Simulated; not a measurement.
**Nudged elastic band of Si62As (charge −2) (part 1 of 3)**

System: Si62As (defect cell, 63 atoms in the cell, total charge −2).
Method: DFT LDA, scalar-relativistic, plane waves, PAW, PAW set soft_1, spin-polarised.

The run did not end well. One setting was made poor on purpose. It belongs to a series of runs on one base structure; here: band between the two ends.

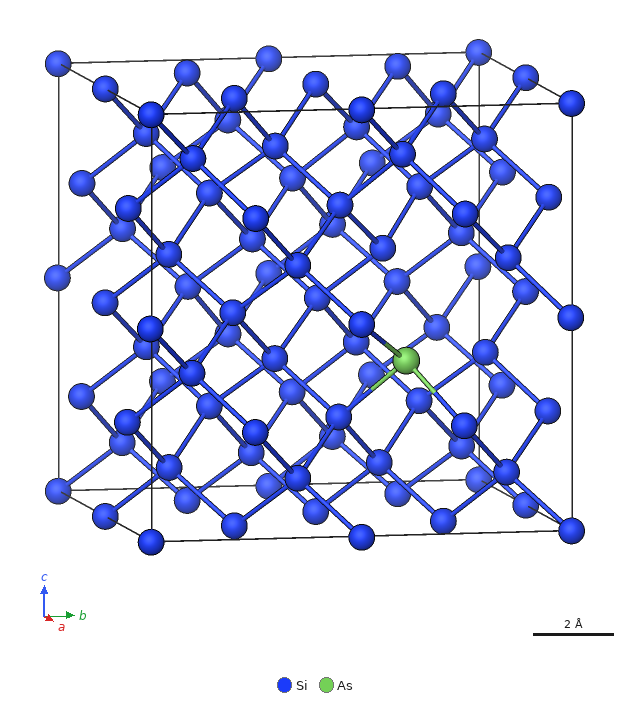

*The starting structure (ball-and-stick view of the cell of the calculation, seen slightly off an axis). An atom can appear more than once, as a periodic image.*

Input:
```yaml
crystal:
  lattice:
    - [10.86, 0.0, 0.0]
    - [0.0, 10.86, 0.0]
    - [0.0, 0.0, 10.86]
  atoms:
    - { symbol: Si, position: [0.50089403, 0.00011476, -0.00017509] }
    - { symbol: Si, position: [0.62559128, 0.12428876, 0.12594937] }
    - { symbol: Si, position: [0.74900102, 0.2521209, 0.00086198] }
    - { symbol: Si, position: [0.87817707, 0.37460915, 0.12427096] }
    - { symbol: Si, position: [0.75243016, -0.00300737, 0.25019018] }
    - { symbol: Si, position: [0.87405155, 0.12379854, 0.37603986] }
    - { symbol: Si, position: [-0.00039219, -0.00118329, -0.00099373] }
    - { symbol: Si, position: [0.12596021, 0.12303523, 0.12425997] }
    - { symbol: Si, position: [0.24959751, 0.25021108, 0.00048495] }
    - { symbol: Si, position: [0.37751096, 0.37424015, 0.12421465] }
    - { symbol: Si, position: [0.50152285, 0.50040872, -0.00200901] }
    - { symbol: Si, position: [0.62835186, 0.62339185, 0.1246813] }
    - { symbol: Si, position: [0.75013988, 0.74901527, -0.00122165] }
    - { symbol: Si, position: [0.87602682, 0.87152227, 0.12528066] }
    - { symbol: Si, position: [0.25103239, -0.00134793, 0.25056714] }
    - { symbol: Si, position: [0.37174628, 0.12635519, 0.37785674] }
    - { symbol: Si, position: [0.5006881, 0.24761035, 0.25154533] }
    - { symbol: Si, position: [0.62798784, 0.37521659, 0.37438385] }
    - { symbol: Si, position: [0.75455907, 0.4991206, 0.24945274] }
    - { symbol: As, position: [0.85928301, 0.63658952, 0.39030254] }
    - { symbol: Si, position: [0.50000069, -0.00024684, 0.4994193] }
    - { symbol: Si, position: [0.62567852, 0.12356543, 0.62450706] }
    - { symbol: Si, position: [0.75036362, 0.24811511, 0.49966917] }
    - { symbol: Si, position: [0.87585995, 0.37507389, 0.62208144] }
    - { symbol: Si, position: [0.7506277, -0.00045027, 0.75013179] }
    - { symbol: Si, position: [0.87221352, 0.12634155, 0.87814781] }
    - { symbol: Si, position: [0.001843, 0.49931112, -0.00240509] }
    - { symbol: Si, position: [0.12485726, 0.62321696, 0.12542142] }
    - { symbol: Si, position: [0.24746201, 0.75153081, 0.00267] }
    - { symbol: Si, position: [0.37739256, 0.87482957, 0.12666844] }
    - { symbol: Si, position: [0.000899, 0.24648873, 0.24954033] }
    - { symbol: Si, position: [0.12596617, 0.37481771, 0.372107] }
    - { symbol: Si, position: [0.25263335, 0.49924625, 0.24838649] }
    - { symbol: Si, position: [0.37491478, 0.62456376, 0.37612797] }
    - { symbol: Si, position: [0.50327911, 0.74584088, 0.25113996] }
    - { symbol: Si, position: [0.62334788, 0.87690926, 0.37516994] }
    - { symbol: Si, position: [-0.00038397, -0.00305653, 0.49795395] }
    - { symbol: Si, position: [0.1242237, 0.12431144, 0.62461498] }
    - { symbol: Si, position: [0.2493641, 0.25230382, 0.50124273] }
    - { symbol: Si, position: [0.37917963, 0.37689652, 0.62445018] }
    - { symbol: Si, position: [0.50553785, 0.50325966, 0.49821233] }
    - { symbol: Si, position: [0.62549268, 0.63235827, 0.62538655] }
    - { symbol: Si, position: [0.87431595, 0.87599755, 0.62657101] }
    - { symbol: Si, position: [0.25039073, -6.63e-06, 0.74910281] }
    - { symbol: Si, position: [0.37302454, 0.12554595, 0.87697474] }
    - { symbol: Si, position: [0.50056852, 0.2477435, 0.74974658] }
    - { symbol: Si, position: [0.62575127, 0.37676131, 0.87125525] }
    - { symbol: Si, position: [0.75209389, 0.50280493, 0.7449189] }
    - { symbol: Si, position: [0.87401414, 0.62452312, 0.87523952] }
    - { symbol: Si, position: [-0.00150513, 0.74395962, 0.25160383] }
    - { symbol: Si, position: [0.12460014, 0.87171326, 0.37411645] }
    - { symbol: Si, position: [0.00041359, 0.49945222, 0.4952956] }
    - { symbol: Si, position: [0.12536227, 0.62351552, 0.62172525] }
    - { symbol: Si, position: [0.25119814, 0.74909346, 0.49978211] }
    - { symbol: Si, position: [0.37565879, 0.87443971, 0.62530224] }
    - { symbol: Si, position: [-0.00117867, 0.24769007, 0.74961877] }
    - { symbol: Si, position: [0.1260174, 0.37440383, 0.87268738] }
    - { symbol: Si, position: [0.25203214, 0.50037885, 0.74843911] }
    - { symbol: Si, position: [0.37086782, 0.62642916, 0.87904934] }
    - { symbol: Si, position: [0.49857337, 0.74829954, 0.75171731] }
    - { symbol: Si, position: [0.62466936, 0.87461461, 0.87462194] }
    - { symbol: Si, position: [-0.00088668, 0.74589829, 0.74709227] }
    - { symbol: Si, position: [0.12357819, 0.87501221, 0.8727959] }
magnetization:
  spin_polarized: true
total_charge: -2
basis:
  ecutwfc: 420.0
kpoints:
  mp_grid: { grid: [1, 1, 1] }
hamiltonian:
  xc: lda
  pseudopotentials: { kind: paw, paw: { folder: soft_1 } }
scf:
  occupations: { method: gaussian, width: 0.05 }
  lower_state_search: "off"
  max_iter: 57
neb:
  images: 3
  f_tol: 0.05
  max_iterations: 46
  order_check: false
  spring: 0.1
  optimiser: fire
  final_atoms:
    - { symbol: Si, position: [0.49939083, 0.00060917, 0.00161185] }
    - { symbol: Si, position: [0.6257778, 0.1262439, 0.12606382] }
    - { symbol: Si, position: [0.75202322, 0.24737245, -0.00262755] }
    - { symbol: Si, position: [0.8746901, 0.37444997, 0.12444997] }
    - { symbol: Si, position: [0.74957109, -0.00027878, 0.25300888] }
    - { symbol: Si, position: [0.87450266, 0.12638652, 0.37549734] }
    - { symbol: Si, position: [-0.00045806, -0.00156296, 0.00175228] }
    - { symbol: Si, position: [0.12487924, 0.12526868, 0.12512076] }
    - { symbol: Si, position: [0.25165715, 0.24834285, -0.00165715] }
    - { symbol: Si, position: [0.37473132, 0.37512076, 0.12512076] }
    - { symbol: Si, position: [0.50156296, 0.50045806, 0.00175228] }
    - { symbol: Si, position: [0.62716584, 0.62725219, 0.12901764] }
    - { symbol: Si, position: [0.75065072, 0.74934928, 0.00028415] }
    - { symbol: Si, position: [0.87274781, 0.87283416, 0.12901764] }
    - { symbol: Si, position: [0.24824772, -0.00156296, 0.25045806] }
    - { symbol: Si, position: [0.37650252, 0.12349748, 0.37413823] }
    - { symbol: Si, position: [0.50156296, 0.25175228, 0.25045806] }
    - { symbol: Si, position: [0.62716584, 0.37901764, 0.37725219] }
    - { symbol: Si, position: [0.75504165, 0.49981191, 0.24981191] }
    - { symbol: As, position: [0.76454608, 0.73545392, 0.48545392] }
    - { symbol: Si, position: [0.49981179, 0.00018821, 0.50203656] }
    - { symbol: Si, position: [0.62423764, 0.12731465, 0.62576236] }
    - { symbol: Si, position: [0.75065072, 0.25028415, 0.49934928] }
    - { symbol: Si, position: [0.87274781, 0.37901764, 0.62283416] }
    - { symbol: Si, position: [0.74796344, 0.00018821, 0.75018821] }
    - { symbol: Si, position: [0.87586177, 0.12349748, 0.87349748] }
    - { symbol: Si, position: [1.202e-05, 0.49998798, -1.342e-05] }
    - { symbol: Si, position: [0.12555003, 0.6253099, 0.12444997] }
    - { symbol: Si, position: [0.25262755, 0.74797678, -0.00262755] }
    - { symbol: Si, position: [0.3737561, 0.8742222, 0.12606382] }
    - { symbol: Si, position: [1.202e-05, 0.24998658, 0.24998798] }
    - { symbol: Si, position: [0.12555003, 0.37444997, 0.3753099] }
    - { symbol: Si, position: [0.25001342, 0.49998798, 0.24998798] }
    - { symbol: Si, position: [0.37361348, 0.62549734, 0.37549734] }
    - { symbol: Si, position: [0.50027878, 0.75042891, 0.25300888] }
    - { symbol: Si, position: [0.62508097, 0.87491903, 0.37933696] }
    - { symbol: Si, position: [-0.00300888, -0.00027878, 0.50042891] }
    - { symbol: Si, position: [0.12393618, 0.1262439, 0.6242222] }
    - { symbol: Si, position: [0.25262755, 0.24737245, 0.49797678] }
    - { symbol: Si, position: [0.3737561, 0.37606382, 0.6242222] }
    - { symbol: Si, position: [0.50027878, 0.50300888, 0.50042891] }
    - { symbol: Si, position: [0.62508097, 0.62933696, 0.62491903] }
    - { symbol: Si, position: [0.87066304, 0.87491903, 0.62491903] }
    - { symbol: Si, position: [0.24838815, 0.00060917, 0.75060917] }
    - { symbol: Si, position: [0.37541845, 0.12458155, 0.87458155] }
    - { symbol: Si, position: [0.49939083, 0.25161185, 0.75060917] }
    - { symbol: Si, position: [0.6257778, 0.37606382, 0.8762439] }
    - { symbol: Si, position: [0.74957109, 0.50300888, 0.74972122] }
    - { symbol: Si, position: [0.87450266, 0.62549734, 0.87638652] }
    - { symbol: Si, position: [0.00018809, 0.74495835, 0.24981191] }
    - { symbol: Si, position: [0.12098236, 0.87283416, 0.37725219] }
    - { symbol: Si, position: [0.00018809, 0.49981191, 0.49495835] }
    - { symbol: Si, position: [0.12098236, 0.62725219, 0.62283416] }
    - { symbol: Si, position: [0.24971585, 0.74934928, 0.49934928] }
    - { symbol: Si, position: [0.37268535, 0.87576236, 0.62576236] }
    - { symbol: Si, position: [-0.00045806, 0.25175228, 0.74843704] }
    - { symbol: Si, position: [0.12487924, 0.37512076, 0.87526868] }
    - { symbol: Si, position: [0.24824772, 0.50045806, 0.74843704] }
    - { symbol: Si, position: [0.37650252, 0.62413823, 0.87349748] }
    - { symbol: Si, position: [0.49981179, 0.75203656, 0.75018821] }
    - { symbol: Si, position: [0.62423764, 0.87576236, 0.87731465] }
    - { symbol: Si, position: [-0.00300888, 0.75042891, 0.74972122] }
    - { symbol: Si, position: [0.12393618, 0.8742222, 0.8762439] }
```

Machine: 4 threads of Arm Neoverse V2, 24 GiB of memory available, shared host.

Command:
```bash
dft run input.yaml --threads 4 --pin off --max-ram 10240MiB --backend cpu --events-out ev --progress --plain --runs-dir out
```

What the program printed:
```
Warning: neb: disabling space-group detection — the band's intermediate images generally break the endpoint symmetry, so no spatial operation reduces the k-mesh or symmetrises the density, except that a semilocal band can use its path's symmetry ahead of convergence; time reversal is kept, so that k and −k are solved as one point where they differ and the mesh holds both, and exact exchange and, on two spinor components, a DFT+U term hold to it where the run has them: on two components no moment then forms, and a state that bears one, which a typed moment (crystal.atoms[].spin; refused beside efield: under a hybrid functional) reaches, can lie lower, under hf by electronvolts; crystal.symmetry.detect: false (a key that needs symmetry detection or time reversal refuses this as the deck is read) with time_reversal: false beside it drops time reversal too
Warning: [file] the record states the generating functional pbe (its physics header spells it `PBE`), which answers neither for hamiltonian.xc's functional nor for the lda family's — results may be inconsistent (PPs are generated against a specific XC)
Warning: [file] the record states the generating functional pbe (its physics header spells it `PBE`), which answers neither for hamiltonian.xc's functional nor for the lda family's — results may be inconsistent (PPs are generated against a specific XC)
Engine: dft, aarch64-unknown-linux-gnu
Pseudopotentials: kind: paw
Pseudopotential: Si, paw, valence charge 4, recommended cutoff 420 eV (normal), [file]
Pseudopotential: As, paw, valence charge 15, recommended cutoff 420 eV (normal), [file]
Functional definition: SPW92
  exchange = slater_x
  correlation = pw_c
parallel-image band execution: 3 concurrent image workers
NEB image 0
Crystal: 63 atoms, lattice volume = 1280.824 Å³
Basis set: ecut = 420 eV, 25173 PW (Γ)
Bands: 196, of which v1, the nominal top of the filled ones, is band 133 counted from 1 (132 counted from 0)
Symmetry: 1 space group operations
k-points: 1
Non-local potential: Si, projectors of the file, l = 0: 2, l = 1: 2, l = 2: 1
Non-local potential: As, projectors of the file, l = 0: 2, l = 1: 2, l = 2: 3, l = 3: 1
PAW form: soft (Blöchl's): semilocal exchange-correlation on the pseudo side does not see the compensation charge
PAW frozen core: Si, regenerated for the run's functional, and the local potential with it (the file was generated under x = pbe(κ = 0.804, μ = 0.2195149727645171), c = pbe(β = 0.06672455060314922))
PAW frozen core: As, regenerated for the run's functional, and the local potential with it (the file was generated under x = pbe(κ = 0.804, μ = 0.2195149727645171), c = pbe(β = 0.06672455060314922))
PAW one-centre angular grid: Si, 110 points (default); XC on 64 Gauss nodes
PAW one-centre angular grid: As, 590 points (default); XC on 64 Gauss nodes
Initial density: superposition of atomic densities (chi_scale 0.1, normalization cell, long waves kept (reshape's long-wave potential 0.15 eV rms))
Initial wavefunctions: pseudopotential atomic-orbital guess
Functional: x = slater, c = lda
SCF iter   1: F=—  HF=-42498.158597 eV  |F-HF|=—  |Δ(HF+E_count)|=         —  Δρ=2.38e-2 (↑2.38e-2 ↓2.38e-2)  dr2=4.21e1  dr2_m=0.00e0  M=0.000 μB ∫|m|=0.000 μB  β_m=0.30  ethr=3.10e-3  ⟨swp⟩=7.0  Hψ=1022  notcnv=0  defer=31
preconditioner: auto → Resta (q_TF=auto, 2.098 Å⁻¹)  ε∞=5.3  [insulator: Δε(μ)=0.067 eV  Ē_g=8.009 eV  σ=0.050 eV  W_gap=0.58  n_scr=202 (ndim 8)  ℏωp=16.6 eV  f_vac=0.000  D(μ)=57.66/eV (n_scr^D=484)  ε∞_Penn≈5.3]
spin=Collinear: Resta preconditioning applied to the charge; magnetization (m = ρ↑ − ρ↓) channel mixes plain (no charge-response kernel on spin).
SCF iter   2: F=—  HF=-42492.674202 eV  |F-HF|=—  |Δ(HF+E_count)|=    5.48e0  Δρ=1.75e-2 (↑1.75e-2 ↓1.75e-2)  dr2=1.68e1  dr2_m=0.00e0  M=0.000 μB ∫|m|=0.000 μB  β_m=0.57  ethr=3.10e-3  ⟨swp⟩=3.0  Hψ=278  notcnv=0  defer=44
SCF iter   3: F=—  HF=-42488.800284 eV  |F-HF|=—  |Δ(HF+E_count)|=    3.87e0  Δρ=6.61e-3 (↑6.61e-3 ↓6.61e-3)  dr2=8.48e0  dr2_m=0.00e0  M=0.000 μB ∫|m|=0.000 μB  β_m=0.57  ethr=3.10e-3  ⟨swp⟩=3.0  Hψ=310  notcnv=0  defer=44
SCF iter   4: F=—  HF=-42487.564982 eV  |F-HF|=—  |Δ(HF+E_count)|=    1.24e0  Δρ=1.52e-3 (↑1.52e-3 ↓1.52e-3)  dr2=3.71e-1  dr2_m=0.00e0  M=0.000 μB ∫|m|=0.000 μB  β_m=0.63  ethr=3.10e-3  ⟨swp⟩=3.0  Hψ=239  notcnv=0  defer=49
SCF iter   5: F=—  HF=-42487.553463 eV  |F-HF|=—  |Δ(HF+E_count)|=   1.15e-2  Δρ=7.16e-4 (↑7.16e-4 ↓7.16e-4)  dr2=5.75e-2  dr2_m=0.00e0  M=0.000 μB ∫|m|=0.000 μB  β_m=0.78  ethr=1.40e-4  ⟨swp⟩=2.0  Hψ=290  notcnv=0  defer=51
SCF iter   6: F=—  HF=-42487.555152 eV  |F-HF|=—  |Δ(HF+E_count)|=   1.69e-3  Δρ=2.66e-4 (↑2.66e-4 ↓2.66e-4)  dr2=1.05e-2  dr2_m=0.00e0  M=0.000 μB ∫|m|=0.000 μB  β_m=0.78  ethr=2.17e-5  ⟨swp⟩=2.0  Hψ=181  notcnv=0  defer=51
SCF iter   7: F=—  HF=-42487.554780 eV  |F-HF|=—  |Δ(HF+E_count)|=   3.72e-4  Δρ=7.60e-5 (↑7.60e-5 ↓7.60e-5)  dr2=8.24e-4  dr2_m=0.00e0  M=0.000 μB ∫|m|=0.000 μB  β_m=0.72  ethr=3.94e-6  ⟨swp⟩=2.0  Hψ=235  notcnv=0  defer=51
SCF iter   8: F=—  HF=-42487.554725 eV  |F-HF|=—  |Δ(HF+E_count)|=   5.48e-5  Δρ=3.87e-5 (↑3.87e-5 ↓3.87e-5)  dr2=2.78e-4  dr2_m=0.00e0  M=0.000 μB ∫|m|=0.000 μB  β_m=0.67  ethr=3.11e-7  ⟨swp⟩=2.0  Hψ=278  notcnv=0  defer=51
SCF iter   9: F=—  HF=-42487.554729 eV  |F-HF|=—  |Δ(HF+E_count)|=   3.76e-6  Δρ=1.27e-5 (↑1.27e-5 ↓1.27e-5)  dr2=1.77e-5  dr2_m=0.00e0  M=0.000 μB ∫|m|=0.000 μB  β_m=0.69  ethr=1.05e-7  ⟨swp⟩=2.0  Hψ=151  notcnv=0  defer=51
SCF iter  10: F=—  HF=-42487.554113 eV  |F-HF|=—  |Δ(HF+E_count)|=   6.16e-4  Δρ=4.85e-6 (↑4.85e-6 ↓4.85e-6)  dr2=4.73e-6  dr2_m=0.00e0  M=0.000 μB ∫|m|=0.000 μB  β_m=0.69  ethr=6.69e-9  ⟨swp⟩=2.0  Hψ=327  notcnv=0  defer=51
SCF iter  11: F=—  HF=-42487.554112 eV  |F-HF|=—  |Δ(HF+E_count)|=   2.16e-7  Δρ=1.55e-6 (↑1.55e-6 ↓1.55e-6)  dr2=3.22e-7  dr2_m=0.00e0  M=0.000 μB ∫|m|=0.000 μB  β_m=0.73  ethr=1.79e-9  ⟨swp⟩=2.0  Hψ=278  notcnv=0  defer=51
SCF iter  12: F=—  HF=-42487.554112 eV  |F-HF|=—  |Δ(HF+E_count)|=   7.45e-9  Δρ=9.28e-7 (↑9.28e-7 ↓9.28e-7)  dr2=1.96e-7  dr2_m=0.00e0  M=0.000 μB ∫|m|=0.000 μB  β_m=0.65  ethr=3.77e-11  ⟨swp⟩=5.0  Hψ=542  notcnv=0
SCF iter  13: F=-42487.554112 eV  HF=-42487.554112 eV  |F-HF|=9.46e-9  |Δ(HF+E_count)|=   1.73e-8  Δρ=3.16e-7 (↑3.16e-7 ↓3.16e-7)  dr2=1.39e-8  dr2_m=0.00e0  M=0.000 μB ∫|m|=0.000 μB  ethr=3.77e-11  ⟨swp⟩=2.0  Hψ=514  notcnv=0
SCF 1 converged in 13 iterations: F = -42487.554112 eV  dr2 = 1.39e-8
  greatest PAW one-centre occupation: 0.999 electrons in one spin orbital (limit 2), on the As atom at site 19 (counted from 0), in its partial waves of l = 2
NSCF: frozen V_eff on 1 k-points
NEB image 4
```
